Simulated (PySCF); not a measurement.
# C₅H₁₁GeN (SMILES CCC[CH2][GeH2][C]#N): what the fields show

```csv
atom,x (Å),y (Å),z (Å)
C,2.7211,0.5350,0.4038
C,1.6735,-0.3489,-0.2617
C,0.2620,0.0132,0.1941
C,-0.7949,-0.8741,-0.4561
Ge,-2.6198,-0.4143,0.1469
C,-3.0131,1.3921,-0.3548
N,-3.2333,2.4729,-0.6622
H,2.5492,1.5804,0.1578
H,3.7196,0.2635,0.0701
H,2.6799,0.4282,1.4856
H,1.8744,-1.3960,-0.0205
H,1.7424,-0.2389,-1.3467
H,0.0625,1.0606,-0.0515
H,0.2014,-0.0842,1.2824
H,-0.7459,-0.7765,-1.5436
H,-0.5980,-1.9224,-0.2205
H,-3.7074,-1.2441,-0.4752
H,-2.7824,-0.4401,1.6401
```

Geometry: GFN2-xTB.

These are results of CAM-B3LYP/def2-SVPD, SCF density, gas phase (PySCF 2.14.0), not measurements.

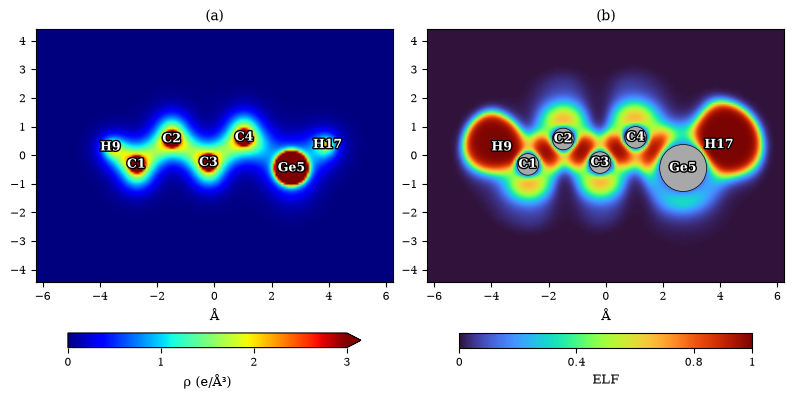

Figure 1. (a) electron density; (b) electron localisation function on the plane of atoms C1, C2 and C3. Grey discs cover the atomic cores in the ELF map.

Question: Read the bonding off the picture.

Answer: Atoms in the plane: C, Ge and H. C–C (1.52 Å): the density is about 1.7 e/Å³ at the midpoint; the ELF peaks at about 0.95 between the atoms; a covalent bond. C–H (1.09 Å): the density is about 2 e/Å³ at the midpoint; the ELF climbs to about 1 towards the hydrogen, as it does in any bond to H; a covalent bond by its length. C–Ge (1.98 Å): ρ at the midpoint is about 0.87 e/Å³; the ELF peaks at about 0.95 in the valence shell of C, 0.7 Å from its nucleus, and is about 0.75 at the midpoint. Ge–H (1.50 Å): ρ at the midpoint is about 1.1 e/Å³; the ELF climbs to about 1 towards the hydrogen.

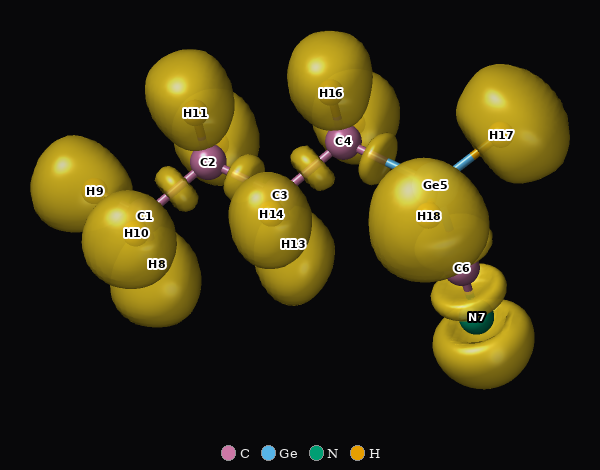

Figure 2. Isosurface of the electron localisation function at 0.8 (yellow), seen at a tilt. Only the valence region is drawn (cores and ρ < 0.01 e/Å³ removed).

Question: Where are the electrons localised?

Answer: The ELF exceeds this value in three regions between bonded C–C atoms (shared pairs), one region between bonded C–Ge atoms (shared pairs), one region between bonded C–N atoms (shared pairs), eleven regions around hydrogen nuclei, one lobe of the valence shell of C pointing towards Ge (polar bonds) and one lobe on N, pointing away from the bonds (lone pairs).


C–N (1.15 Å): the ELF peaks at about 0.90 between the atoms; a short, multiple covalent bond.

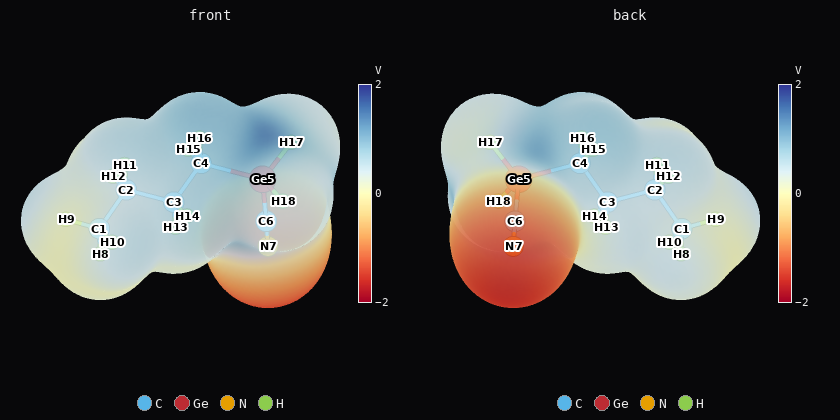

Figure 3. The electrostatic potential painted on the density surface at 0.001 e/bohr³, seen from the front and from behind; red is negative and blue positive.

Question: Describe the electrostatic potential map.

Answer: The most negative region (about −1.7 V, or −39 kcal/mol for a unit charge) lies over N7, the most positive (about +1.3 V, or +30 kcal/mol for a unit charge) over Ge5. N7 is a likely acceptor of a hydrogen bond.

Run time: the TDDFT CAM-B3LYP/def2-SVPD run behind this (18 atoms in its input) took 2 min of wall time on one thread of Arm Neoverse V2, with a peak memory of 1.2 GiB. The host was shared with other jobs.
